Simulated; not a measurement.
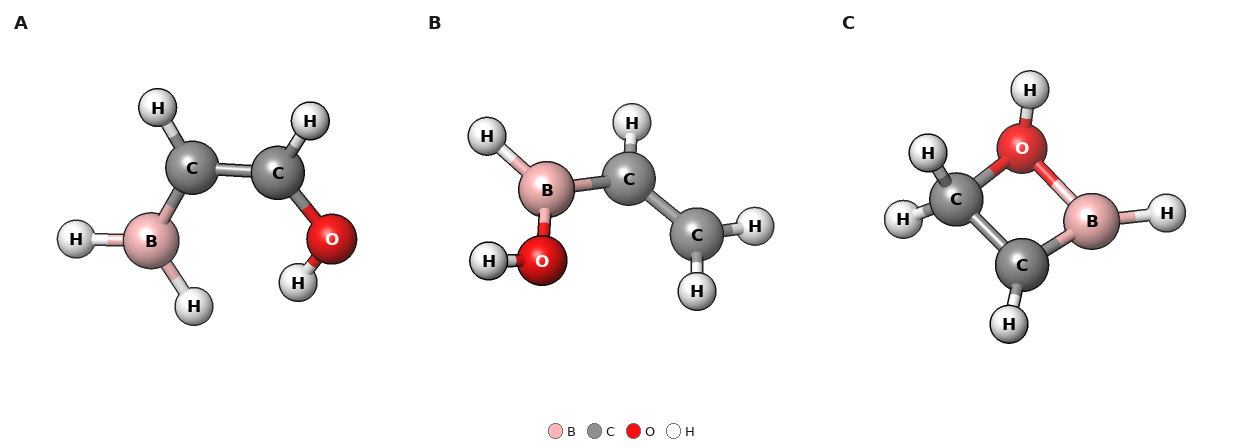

3 stationary structures of one formula. Geometries: PBE-D4/def2-SVP. Electronic energies: PBE-D4/def2-SVP, without zero-point energy. No frequency run is at hand to confirm each as a minimum. Each is one conformer, not always the lowest.

> Rank them by energy, lowest first.

B is lowest; A lies 1.480 eV above it, C lies 2.664 eV above it.

Time and hardware: 3 timed runs behind this (inputs of 9 atoms) took 21 to 24 s of wall time each, on 2 threads of Arm Neoverse V1. The hosts were shared, and the program was a development build.
